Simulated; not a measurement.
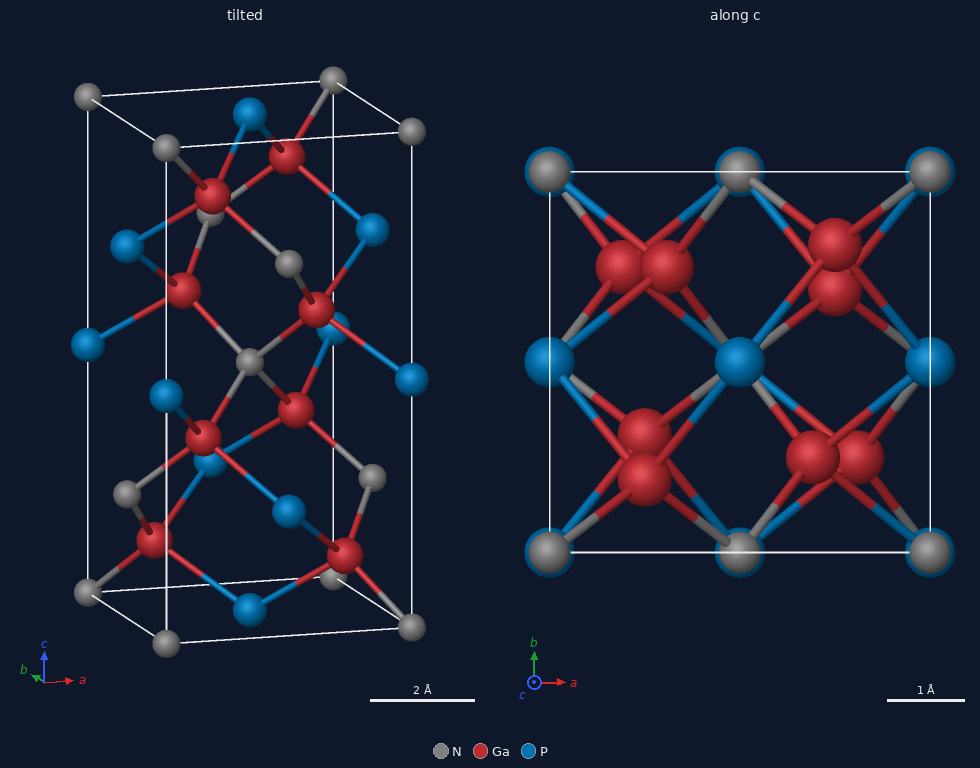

Shown here is a ball-and-stick view of the crystal, taken slightly off an axis and along the c axis. The parallelepiped is the conventional unit cell.

Ga$_{2}$PN, space group I-42d (No. 122), a = 4.99 Å, b = 4.99 Å, c = 9.82 Å, α = 90.00°, β = 90.00°, γ = 90.00°.

All computed values are from difference of finished runs, DFT, HSE06, plane waves, PAW. Settings: a kinetic-energy cutoff of 420 eV.

### Predict the gap.

A semiconductor at this level, with a gap of 2.34 eV.

The cell started as a structure type filled with these elements by a generator (whether the compound takes this form wasn't checked). Earlier steps of the study may have refined or changed the cell and positions. A calculation with the program used it as input.
